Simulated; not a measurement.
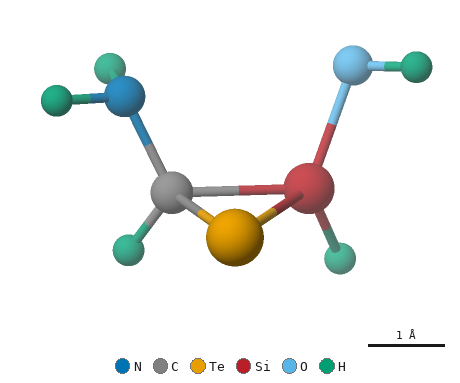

Starting structure of CH5NOSiTe. Style: ball-and-stick. Shown face on.

The run was meant to prepare an end point of a later path (inversion) calculation, from a guessed geometry; whether the relaxed structure still is that end point isn't judged here.

The calculation used an electronic-structure code, RKS B3LYP-D4/def2-SVP.

Input file:
```yaml
crystal:
  periodic: [false, false, false]
  atoms:
    - { symbol: "N", position_ang: [-0.2569, 0.2352, 1.4819] }
    - { symbol: C, position_ang: [0.2054, -0.6894, 0.5115] }
    - { symbol: Te, position_ang: [2.2244, -0.322, 0.0194] }
    - { symbol: Si, position_ang: [0.129, -0.0901, -1.219] }
    - { symbol: O, position_ang: [-0.5238, 1.505, -1.3149] }
    - { symbol: H, position_ang: [-1.3416, 0.166, 1.5201] }
    - { symbol: H, position_ang: [0.1022, 0.021, 2.4115] }
    - { symbol: H, position_ang: [-0.0449, -1.7245, 0.6952] }
    - { symbol: H, position_ang: [-0.4364, -1.0909, -2.123] }
    - { symbol: H, position_ang: [0.0256, 1.9384, -1.9796] }
basis:
  gaussian: { orbitals: def2-SVP }
hamiltonian:
  xc: b3lyp
  dispersion: d4
relax:
  f_tol: 0.015
  max_steps: 40
output:
  orbitals: {}
```

Run as
```bash
dft run input.yaml --threads 2 --pin off --max-ram 3072MiB --backend cpu --events-out ev --progress --plain --runs-dir out
```

Question: Where does the relaxation end?

Answer: H6 moves most after the best rigid fit: 0.99 Å. By element the largest moves are H 0.99 Å, Te 0.77 Å, N 0.36 Å, C 0.30 Å, O 0.28 Å, Si 0.17 Å. Near-neighbour distances that change, for instance: N1–Te3 2.934 → 3.798 Å, C2–Te3 2.110 → 2.973 Å, N1–C2 1.418 → 1.324 Å, N1–H6 1.088 → 1.020 Å. Bonds break, among them: C2–Te3 (2.11 → 2.97 Å). Among the angles between lasting bonds that change: C2–Si4–Te3 57.0° → 87.0°, C2–N1–H7 111.9° → 123.1°, C2–N1–H6 107.9° → 117.9°. After 13 geometry steps the energy has fallen by 1.295 eV. Largest force component: 2.8 eV/Å at the start, 0.015 eV/Å at the end.

Step by step:

```tsv
step	E − E(0), eV	largest force component, eV/Å
0	0.0000	2.8262
1	-0.5256	1.1717
2	-0.6206	0.8747
3	-0.7156	0.7483
4	-0.8053	1.3818
5	-0.8736	1.9163
6	-1.0726	1.3176
7	-1.1688	1.4631
8	-1.2176	0.5545
9	-1.2743	0.6499
10	-1.2927	0.3097
11	-1.2947	0.0880
12	-1.2951	0.0270
13	-1.2953	0.0147
```

The structure at the end:

```xyz
10

N    -0.5562    0.0354    1.4786
C    -0.0655   -0.8050    0.5816
Te    2.5693   -0.2162   -0.6642
Si    0.2221   -0.2306   -1.1861
O    -0.5967    1.2448   -1.2333
H    -0.8665    0.9514    1.1549
H    -0.4565   -0.1015    2.4801
H     0.2453   -1.7859    0.9539
H    -0.4006   -1.1434   -2.1802
H    -0.0119    1.9998   -1.3822
```

After the run, drawn alike:

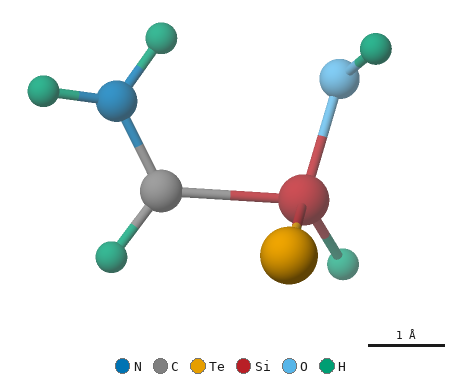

A run of the B3LYP-D4/def2-SVP relaxation behind this (10 atoms in its input) took 89 s on 2 threads of Intel Xeon Platinum 8259CL (Skylake/Cascade Lake), with a peak memory of 0.31 GiB. The host was shared, and the program was a development build.
